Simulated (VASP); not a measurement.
# How biaxial strain in the (111) plane changes CdS (F-43m)

Wanted: the response of CdS to biaxial strain in the (111) plane, as a table, with a fit that predicts a row left out.

Calculated with VASP 6.6.1; LDA; plane waves and PAW (Cd, S); cell typed or built by script, in the first sound run; inputs show where later runs differ.

## (1) Starting point

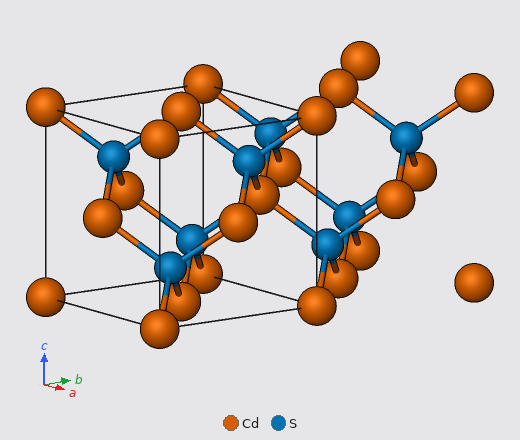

The starting structure, seen from a free direction (cadmium orange, sulfur blue). 1×2×1 cells are drawn. This picture shows the conventional cell, with its axes. Bonds to atoms that aren't drawn are left out. Some periodic images of atoms are drawn too.

As a file:

```cif
data_structure
_symmetry_space_group_name_H-M 'P 1'
_symmetry_Int_Tables_number 1
_cell_length_a 4.1154
_cell_length_b 4.1154
_cell_length_c 4.1154
_cell_angle_alpha 60.000
_cell_angle_beta 60.000
_cell_angle_gamma 60.000
_cell_volume 49.28
loop_
_atom_site_label
_atom_site_type_symbol
_atom_site_fract_x
_atom_site_fract_y
_atom_site_fract_z
_atom_site_occupancy
Cd1 Cd 0.00000 0.00000 0.00000 1
S2 S 0.25000 0.25000 0.25000 1
```

## (2) Relax the crystal, LDA

The series starts from the cell that this level prefers, so that zero strain is near zero stress.

This step took 2 runs in a row; the last is shown.

Level: LDA; plane waves and PAW (Cd, S); cell typed or built by script.

INCAR reads:

```
SYSTEM = CdS
PREC = Accurate
ENCUT = 450
EDIFF = 1E-07
NELM = 120
ISMEAR = 0
SIGMA = 0.02
LREAL = .FALSE.
ALGO = Normal
GGA = CA
NBANDS = 15
LASPH = .TRUE.
LORBIT = 11
LWAVE = .FALSE.
LCHARG = .FALSE.
KPAR = 16
IBRION = 2
NSW = 40
ISIF = 3
EDIFFG = -0.005
POTIM = 0.4
```

POSCAR reads:

```
CdS
1.0
    0.0000000000      2.8843989598      2.8843989598
    2.8843989598      0.0000000000      2.8843989598
    2.8843989598      2.8843989598      0.0000000000
Cd S
1 1
Direct
    0.0000000000      0.0000000000      0.0000000000
    0.2500000000      0.2500000000      0.2500000000
```

KPOINTS reads:

```
Automatic mesh
0
Gamma
9 9 9
0 0 0
```

PAW data sets: Cd and S (LDA family, release 64).

Command:

```
mpirun -np 16 vasp_std
```

The program printed:

```text
[banner, memory and clock lines left out]
running   16 mpi-ranks, on    1 nodes
[...]
|                                                                             |
|           W    W    AA    RRRRR   N    N  II  N    N   GGGG   !!!           |
|           W    W   A  A   R    R  NN   N  II  NN   N  G    G  !!!           |
|           W    W  A    A  R    R  N N  N  II  N N  N  G       !!!           |
|           W WW W  AAAAAA  RRRRR   N  N N  II  N  N N  G  GGG   !            |
|           WW  WW  A    A  R   R   N   NN  II  N   NN  G    G                |
|           W    W  A    A  R    R  N    N  II  N    N   GGGG   !!!           |
|                                                                             |
|     For optimal performance we recommend to set                             |
|       NCORE = 2 up to number-of-cores-per-socket                            |
|     NCORE specifies how many cores store one orbital (NPAR=cpu/NCORE).      |
|     This setting can greatly improve the performance of VASP for DFT.       |
[...]
DAV:   4    -0.792118473961E+01   -0.23619E-01   -0.23617E-01  1323   0.402E+00
[...]
DAV:  12    -0.740676476970E+01    0.46261E-05   -0.18499E-05  1581   0.599E-02    0.643E-03
DAV:  13    -0.740676485035E+01   -0.80649E-07   -0.12593E-06  1197   0.930E-03    0.172E-03
DAV:  14    -0.740676485269E+01   -0.23401E-08   -0.26682E-08   728   0.146E-03
   1 F= -.74067649E+01 E0= -.74067649E+01  d E =-.740676E+01
[...]
N       E                     dE             d eps       ncg     rms          rms(c)
DAV:   1    -0.740683315260E+01   -0.68302E-04   -0.12254E-03  1120   0.453E-01    0.612E-02
DAV:   2    -0.740677354751E+01    0.59605E-04   -0.13797E-04  1246   0.186E-01    0.227E-02
DAV:   3    -0.740676808824E+01    0.54593E-05   -0.13229E-05  1323   0.417E-02    0.188E-02
DAV:   4    -0.740676744252E+01    0.64572E-06   -0.89516E-07  1127   0.937E-03    0.372E-03
DAV:   5    -0.740676738969E+01    0.52832E-07   -0.10868E-07   631   0.588E-03
   2 F= -.74067674E+01 E0= -.74067674E+01  d E =-.253700E-05
 trial-energy change:   -0.000003  1 .order   -0.000002   -0.000007    0.000002
 step:   0.7588(harm=  0.7588)  dis= 0.00000  next Energy=    -7.406767 (dE=-0.247E-05)
 reached required accuracy - stopping structural energy minimisation
```

The job ended after 4.8 s (16 MPI ranks of AMD EPYC 7R43, shared host; peak memory 2.3 GiB).

The logs omit lines about the potential files and the build; timing stands in the text.

OUTCAR, selected parts (step 2):

```text
  Total        0.0033728      0.0033728      0.0033728      0.0000000      0.0000000      0.0000000
  in kB        0.1126612      0.1126612      0.1126612      0.0000000      0.0000000      0.0000000
  external PRESSURE =       0.1126612 kB  Pullay stress =       0.0000000 kB

 POSITION                                       TOTAL-FORCE (eV/Angst)
 -----------------------------------------------------------------------------------
      5.76762      2.88381      2.88381        -0.000000      0.000000      0.000000
      1.44190      1.44190      1.44190         0.000000     -0.000000     -0.000000
 -----------------------------------------------------------------------------------
    total drift:                                0.000000      0.000000      0.000000

  FREE ENERGIE OF THE ION-ELECTRON SYSTEM (eV)
  ---------------------------------------------------
  free  energy   TOTEN  =        -7.4067673897 eV

  energy  without entropy=       -7.4067673897  energy(sigma->0) =       -7.40676739

 reached required accuracy - stopping structural energy minimisation

[... 3 further parts left out ...]
[key lines of the parts left out:]
E-fermi :   1.5849
```

This run gave:

```
energy(sigma→0) of the program : -7.4068 eV
stress, compression positive   : 0.01 along [111], 0.01 across it (mean), GPa
volume                         : 47.966 Å³
ionic steps                    : 2
```

## (3) Strain along the normal, LDA

One member in full: the plane is strained by 2 %, and the strain along the normal is moved by secant steps until the normal stress is under 0.012 GPa or five steps are spent; the atoms relax at each step.

This step took 4 runs, each at a new trial strain with the atoms of the one before; the last is shown.

Level: LDA; plane waves and PAW (Cd, S); cell typed or built by script.

Changes to INCAR since step 2:

```diff
@@ -15,7 +15,7 @@
 LCHARG = .FALSE.
-KPAR = 16
-IBRION = 2
-NSW = 40
-ISIF = 3
-EDIFFG = -0.005
-POTIM = 0.4
+KPAR = 4
+IBRION = 1
+NSW = 25
+ISIF = 2
+EDIFFG = -0.004
+POTIM = 0.3
```

POSCAR reads:

```
CdS
1.0
   -0.0743645300      2.8671200080      2.8671200080
    2.8671200080     -0.0743645300      2.8671200080
    2.8671200080      2.8671200080     -0.0743645300
Cd S
1 1
Direct
    0.9970977746      0.9970977746      0.9970977746
    0.2529022254      0.2529022254      0.2529022254
```

KPOINTS is that of step 2.

Command:

```
mpirun -np 4 vasp_std
```

The program printed:

```text
[banner, memory and clock lines left out]
running    4 mpi-ranks, on    1 nodes
[...]
LDA part: xc-table for (Slater(with rela. corr.)+CA(PZ))
 , standard interpolation
 POSCAR, INCAR and KPOINTS ok, starting setup
[...]
entering main loop
       N       E                     dE             d eps       ncg     rms          rms(c)
DAV:   1     0.994718994174E+02    0.99472E+02   -0.84234E+03  2638   0.976E+02
DAV:   2    -0.397762726565E+01   -0.10345E+03   -0.98276E+02  3054   0.256E+02
DAV:   3    -0.788767866060E+01   -0.39101E+01   -0.39025E+01  3201   0.518E+01
DAV:   4    -0.791202272061E+01   -0.24344E-01   -0.24342E-01  3138   0.402E+00
[...]
DAV:  12    -0.739512571949E+01    0.55266E-05   -0.18907E-05  3914   0.594E-02    0.621E-03
DAV:  13    -0.739512585606E+01   -0.13657E-06   -0.13834E-06  2872   0.889E-03    0.189E-03
DAV:  14    -0.739512585378E+01    0.22760E-08   -0.16283E-08  2059   0.124E-03
   1 F= -.73951259E+01 E0= -.73951259E+01  d E =-.739513E+01
 BRION: g(F)=  0.894E-07 g(S)=  0.000E+00
 reached required accuracy - stopping structural energy minimisation
```

Wall time 14 s (4 MPI ranks); peak memory 0.54 GiB; 53 s of CPU time.

Parts of OUTCAR (step 3):

```text
  Total       -0.4307923     -0.4307923     -0.4307923      0.2162642      0.2162642      0.2162642
  in kB      -14.0941388    -14.0941388    -14.0941388      7.0754678      7.0754678      7.0754678
  external PRESSURE =     -14.0941388 kB  Pullay stress =       0.0000000 kB

 POSITION                                       TOTAL-FORCE (eV/Angst)
 -----------------------------------------------------------------------------------
      5.64345      5.64345      5.64345        -0.000717     -0.000717     -0.000717
      1.43140      1.43140      1.43140         0.000717      0.000717      0.000717
 -----------------------------------------------------------------------------------
    total drift:                               -0.000234     -0.000234     -0.000234

  FREE ENERGIE OF THE ION-ELECTRON SYSTEM (eV)
  ---------------------------------------------------
  free  energy   TOTEN  =        -7.3951258538 eV

  energy  without entropy=       -7.3951258538  energy(sigma->0) =       -7.39512585

[... 1 part as in an earlier step ...]

[... 3 further parts left out ...]
[key lines of the parts left out:]
E-fermi :   1.4462
```

This run gave:

| Item | Value |
| --- | --- |
| energy(sigma→0) of the program | -7.3951 eV |
| stress, compression positive | 0.01 along [111], -2.12 across it (mean), GPa |
| ionic steps | 1 |

## (4) Band edges, HSE06

Short lines in KPOINTS_OPT sample the zone centre along and across the axis, for masses, and the other valleys.

Level: HSE06; plane waves and PAW (Cd, S); cell typed or built by script.

INCAR reads:

```
SYSTEM = CdS
PREC = Accurate
ENCUT = 450
EDIFF = 1E-06
NELM = 100
ISMEAR = 0
SIGMA = 0.02
LREAL = .FALSE.
ALGO = Normal
LHFCALC = .TRUE.
AEXX = 0.25
GGA = PE
HFSCREEN = 0.2
LASPH = .TRUE.
NBANDS = 14
PRECFOCK = Fast
LWAVE = .FALSE.
LCHARG = .FALSE.
KPAR = 4
```

POSCAR is that of step 3.

KPOINTS reads:

```
Automatic mesh
0
Gamma
5 5 5
0 0 0
```

KPOINTS_OPT reads:

```
Line mode
6
Line-mode
Reciprocal
  0.00000000   0.00000000   0.00000000
  0.02600377   0.02600377   0.02600377

  0.00000000   0.00000000   0.00000000
 -0.01655167   0.01655167   0.00000000

  0.31000000   0.31000000   0.00000000
  0.50000000   0.50000000   0.00000000

  0.00000000   0.31000000   0.31000000
  0.00000000   0.50000000   0.50000000

  0.45000000   0.45000000   0.45000000
  0.50000000   0.50000000   0.50000000

  0.45000000   0.00000000   0.00000000
  0.50000000   0.00000000   0.00000000

  0.42500000   0.42500000   0.00000000
  0.42440823   0.44781582   0.02281582

  0.50000000   0.50000000   0.50000000
  0.48344833   0.51655167   0.50000000
```

Command:

```
mpirun -np 4 vasp_std
```

The program printed:

```text
[banner, memory and clock lines left out]
running    4 mpi-ranks, on    1 nodes
[...]
|                                                                             |
|               ----> ADVICE to this user running VASP <----                  |
|                                                                             |
|     You enforced a specific xc type in the INCAR file but a different       |
|     [... a line on the potential file left out ...]
|     I HOPE YOU KNOW WHAT YOU ARE DOING!                                     |
|                                                                             |

 LDA part: xc-table for (Slater+PW92), standard interpolation
 found WAVECAR, reading the header
 POSCAR, INCAR and KPOINTS ok, starting setup
[...]
reading WAVECAR
 the WAVECAR file was read successfully
 initial charge from wavefunction
 entering main loop
       N       E                     dE             d eps       ncg     rms          rms(c)
DAV:   1    -0.765156077312E+01   -0.76516E+01   -0.11122E+00   532   0.127E+01    0.373E+00
DAV:   2    -0.763971079490E+01    0.11850E-01   -0.89079E-02   604   0.449E+00    0.217E+00
DAV:   3    -0.763172972174E+01    0.79811E-02   -0.17072E-02   640   0.167E+00    0.137E+00
DAV:   4    -0.763092024343E+01    0.80948E-03   -0.27718E-03   610   0.513E-01    0.871E-01
[...]
DAV:   8    -0.763073659151E+01    0.58980E-05   -0.45741E-06   574   0.158E-02    0.856E-02
DAV:   9    -0.763073522281E+01    0.13687E-05   -0.16279E-06   558   0.996E-03    0.466E-02
DAV:  10    -0.763073516118E+01    0.61636E-07   -0.68869E-07   416   0.663E-03
   1 F= -.76307352E+01 E0= -.76307352E+01  d E =-.468468E-20
 Start KPOINTS_OPT (optional k-point list driver)
k-point batch [1-19\48]
       N       E                     dE             ncg
DAV:   1     0.701528997502E+03   -0.31179E+04      532
DAV:   2    -0.181136829286E+04   -0.25129E+04      634
DAV:   3    -0.196516099209E+04   -0.15379E+03      604
DAV:   4    -0.196721949179E+04   -0.20585E+01      666
DAV:   5    -0.196723795691E+04   -0.18465E-01      688
DAV:   6    -0.196723827218E+04   -0.31526E-03      678
DAV:   7    -0.196723828111E+04   -0.89336E-05      644
DAV:   8    -0.196723828140E+04   -0.28604E-06      506
[...]
k-point batch [39-48\48]
       N       E                     dE             ncg
DAV:   1     0.494676689586E+04   -0.46517E+04      280
DAV:   2     0.364185376057E+04   -0.13049E+04      316
DAV:   3     0.357308273015E+04   -0.68771E+02      334
DAV:   4     0.357215174325E+04   -0.93099E+00      334
DAV:   5     0.357214419486E+04   -0.75484E-02      340
DAV:   6     0.357214409292E+04   -0.10194E-03      340
DAV:   7     0.357214409086E+04   -0.20668E-05      340
DAV:   8     0.357214409081E+04   -0.44657E-07      260
```

Wall time 7.4 min (4 MPI ranks); peak memory 0.98 GiB; 29 min of CPU time.

From OUTCAR (step 4):

```text
  LATTYP: Found a trigonal (rhomboedric) cell.
 ALAT       =     4.0554018745
 COS(alpha) =     0.4739035824

 Subroutine GETGRP returns: Found  6 space group operations
 (whereof  6 operations were pure point group operations)

The static configuration has the point symmetry C_3v.

 Found     19 irreducible k-points:

   k-points           NKPTS =     19   k-points in BZ     NKDIM =    125   number of bands    NBANDS=     14

   dimension x,y,z NGX =    28 NGY =   28 NGZ =   28
   dimension x,y,z NGXF=    56 NGYF=   56 NGZF=   56

   ENCUT  =  450.0 eV  33.07 Ry    5.75 a.u.   7.01  7.01  7.01*2*pi/ulx,y,z

   NELECT =      18.0000    total number of electrons

  exchange ACFDT corr.  =         0.00000000  see jH, gK, PRB 81, 115126

 E-fermi :   1.0462

 k-point     1 :       0.0000    0.0000    0.0000
  band No.  band energies     occupation
    ...
      5      -7.5869      2.00000
      6      -7.5869      2.00000
      7       0.7907      2.00000
      8       0.7907      2.00000
      9       0.9238      2.00000
     10       3.0431      0.00000
     11       8.3974      0.00000
     12       8.3974      0.00000
     13       8.9368      0.00000
     14      13.7052      0.00000

 k-point     2 :       0.2000   -0.0000   -0.0000
  band No.  band energies     occupation
    ...
      5      -7.5898      2.00000
      6      -7.5835      2.00000
      7      -1.2066      2.00000
      8       0.4839      2.00000
      9       0.6245      2.00000
     10       4.4774      0.00000
     11       8.1602      0.00000
     12       8.9029      0.00000
     13       9.2359      0.00000
     14      12.5960      0.00000

 POSITION                                       TOTAL-FORCE (eV/Angst)
 -----------------------------------------------------------------------------------
      5.64345      5.64345      5.64345        -0.014879     -0.014879     -0.014879
      1.43140      1.43140      1.43140         0.014879      0.014879      0.014879
 -----------------------------------------------------------------------------------
    total drift:                               -0.000195     -0.000187     -0.000146

  FREE ENERGIE OF THE ION-ELECTRON SYSTEM (eV)
  ---------------------------------------------------
  free  energy   TOTEN  =        -7.6307351612 eV

  energy  without entropy=       -7.6307351612  energy(sigma->0) =       -7.63073516

[... 1 part as in an earlier step ...]

[... 7 further parts left out ...]
```

Read from the output:

- energy(sigma→0) of the program: -7.6307 eV

## (5) The table

Hybrid runs start from orbitals of a short LDA run, not shown.

Runs beyond LDA use the data sets made with LDA; this shifts their levels slightly, and their total energies have another zero.

The other members went through these steps as far as the tables show, with the same cutoff and, step by step, the same mesh; 43 runs are not shown. The session took 6.0 core hours (wall time by ranks) on a shared machine.

```csv
in-plane strain (%),strain along the normal (%),"in-plane stress, tension positive (GPa)",energy above the unstrained row (meV/atom),"gap on the mesh, LDA (eV)"
-2.000,1.934,-2.161,7.005,0.932
-1.500,1.455,-1.616,4.036,0.945
-1.000,0.971,-1.077,1.882,0.955
-0.500,0.489,-0.537,0.537,0.961
0,0.000,-0.007,0.000,0.965
0.500,-0.467,0.531,0.254,0.928
1.000,-0.938,1.066,1.313,0.891
1.500,-1.398,1.596,3.163,0.855
2.000,-1.868,2.117,5.816,0.821
```

Slopes at zero strain, from cubics through all rows: strain ratio -0.955, stress over strain 107 GPa.

Band edges at HSE06, counted from the valence-band top at Γ, with one row partly withheld:

```csv
in-plane strain (%),gap (eV),conduction band at Γ (eV),Δ or X valley along z (eV),Δ or X valley along x (eV),L valley along [111] (eV),L valley along [-111] (eV),second valence level below the top (eV),third valence level below the top (eV)
-2.000,2.244,2.245,4.263,4.263,4.430,4.068,0.000,0.181
-1.500,2.258,2.258,4.310,4.310,4.368,4.099,0.000,0.132
-1.000,2.267,2.268,4.350,4.350,4.306,4.130,0.000,0.085
-0.500,2.273,2.273,4.383,4.383,4.246,4.158,0.000,0.041
0,2.276,2.276,4.410,4.410,4.186,4.186,0.000,0.000
0.500,2.237,2.237,4.391,4.391,4.090,4.174,0.037,0.037
1.000,2.197,2.198,4.368,4.368,?,4.163,0.072,0.072
1.500,2.158,2.159,4.341,4.341,3.911,4.152,0.104,0.104
2.000,2.119,2.119,4.310,4.310,3.826,4.143,0.133,0.133
```

Conduction masses, in electron masses:

```csv
in-plane strain (%),"conduction mass at Γ, along the axis","conduction mass at Γ, across it"
-2.000,0.157,0.181
-1.500,0.160,0.179
-1.000,0.165,0.176
-0.500,0.167,0.173
0,0.172,0.172
0.500,0.174,0.169
1.000,0.177,0.166
1.500,0.179,0.165
2.000,0.181,0.162
```

## (6) Fit and prediction

The quantity to fit is the splitting of the L valleys ([111] less [-111]) at HSE06: 0.362, 0.268, 0.177, 0.088, 0.000, -0.083, -0.241, -0.317 eV in the rows shown.

A least-squares parabola through the 8 rows shown, with d the strain along the axis less the strain across it, in %: E = 0.001283 d² + 0.08696 d + 4.21e-5 (eV), r.m.s. residual 2.5e-4 eV.

For the withheld row, d = -1.938, the fit gives -0.1636 eV.

## (7) Checking the prediction

The calculation gives -0.1641 eV, so the prediction is 0.0005 eV too high, within twice the residual of the fit.

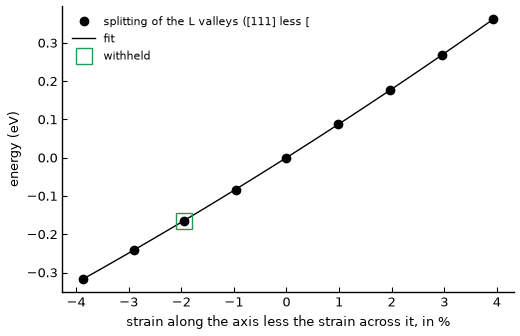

The rows, the fit and the withheld row.

The splitting is Ξu times 8/9 of d, with d as a fraction, so the linear term gives Ξu = 9.8 eV.

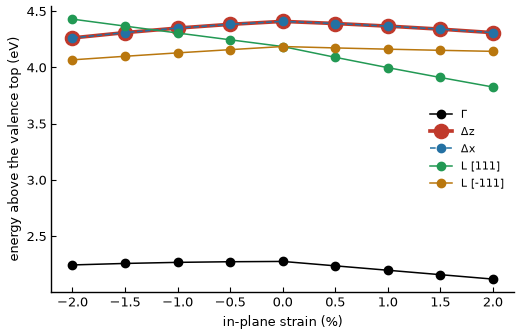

Conduction valleys at HSE06.

## (8) What came out

| Quantity | Value |
| --- | --- |
| ratio of normal to in-plane strain | -0.955 |
| biaxial modulus | 107 GPa |
| gap of the unstrained cell, HSE06 | 2.28 eV |
| shear deformation potential Ξu of the L valleys | 9.8 eV |
| error of the predicted row | 0.5 meV |

**Reading.** As a check, the curvature of the energy gives 107 GPa for the same modulus (energy per volume = M × strain²), 0 % from the slope of the stress. At HSE06 the lowest conduction valley is Γ throughout, and the gap runs between 2.12 and 2.28 eV. Hole masses are left out throughout, since the top bands are degenerate or cross in many series; of conduction masses, those of the Γ, L and (for Si and Ge under (001) strain) Δ valleys are kept where they change by under an eighth between rows. HSE06 ran on a coarser mesh than the semilocal levels. Spin-orbit coupling is left out at HSE06, so the valence splittings there lack it. Δ or X levels are the lowest on their line, refined by a parabola unless they lie at X; the gap is read from all points sampled and can differ from the lowest valley by some meV, or by tens of meV where strain moves the valence top off Γ. Temperature, zero-point motion and excitons are left out.

[Lines on the potential files, build, host, timing and source positions are cut from VASP's logs without a mark.]

[Logs are printed without paths, hosts, clocks, repeated set-up lines and the standing remarks that a program may print on its own settings, such as how far it seeks lower states.]

[Hosts, paths, dates, database ids (printed as entryN), source tags and the programs' standing remarks are cut or masked in the printed files.]

[In band tables of VASP the shares of atoms and orbitals are scaled to a sum of 1 inside the atoms' spheres.]
